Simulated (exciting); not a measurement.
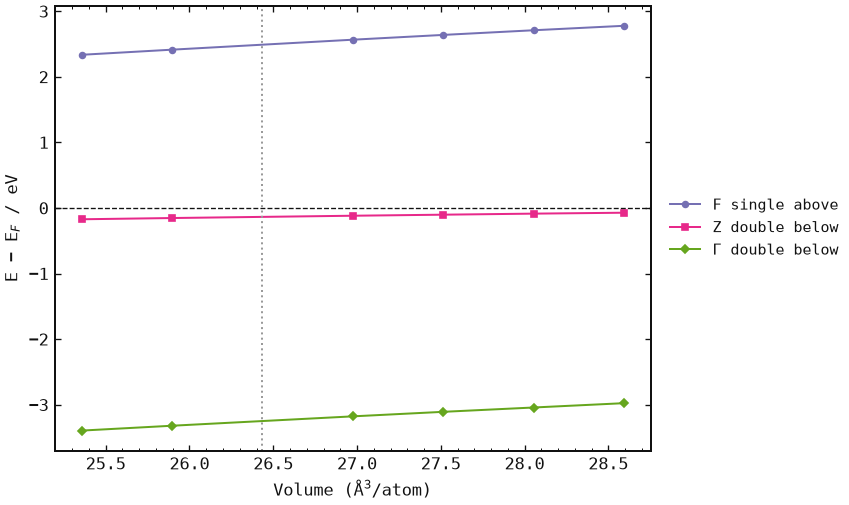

Levels at named k points against volume, from the Fermi level of each run. Each is named by its point, its degeneracy (spin aside) and its side of the Fermi level at the middle volume, where it is the nearest level on that side. One run is left out (dotted line).

System: BiS, space group R-3m, 2 atoms in the primitive cell. The cell is scaled at fixed shape and fractional positions; at the middle volume, a = 4.219 Å, c = 10.501 Å (hexagonal axes). exciting sodium; PBEsol, all-electron LAPW+lo, shipped species files, valence relativity iora*, no spin polarisation, no spin-orbit coupling, 8×8×8 k mesh, Fermi-Dirac smearing of 0.05 eV.

```
       volume  F single above (eV)  Z double below (eV)  Γ double below (eV)
25.36 Å³/atom                 2.33                −0.17                −3.40
25.90 Å³/atom                 2.41                −0.15                −3.32
26.97 Å³/atom                 2.56                −0.12                −3.18
27.51 Å³/atom                 2.64                −0.10                −3.11
28.05 Å³/atom                 2.71                −0.09                −3.04
28.59 Å³/atom                 2.78                −0.07                −2.98
```

Question: Estimate the levels at 26.44 Å³/atom.

Answer: Fits against the logarithm of the volume give +2.49 eV for F single above, −0.14 eV for Z double below and −3.25 eV for Γ double below. The run gives +2.49, −0.14 and −3.25 eV; the largest miss is under 0.01 eV.

An odd number of electrons without spin polarisation forces a metal. Spin-orbit coupling is left out, which matters for Bi. The cell was built by a generator and needn't be a form met in nature. The cell was invented and not relaxed, so its bond lengths can be off. The Fermi level is that of this mesh and smearing.

Wall time of the runs with 2 atoms in the input: PBEsol equation of state (6 runs), 4.6 to 6 min each; PBEsol single point, 7 min. They ran on one thread of AMD EPYC 7571. Launch command: `OMP_NUM_THREADS=1 exciting_smp`. This isn't a like-for-like benchmark. The hosts were shared with other jobs.
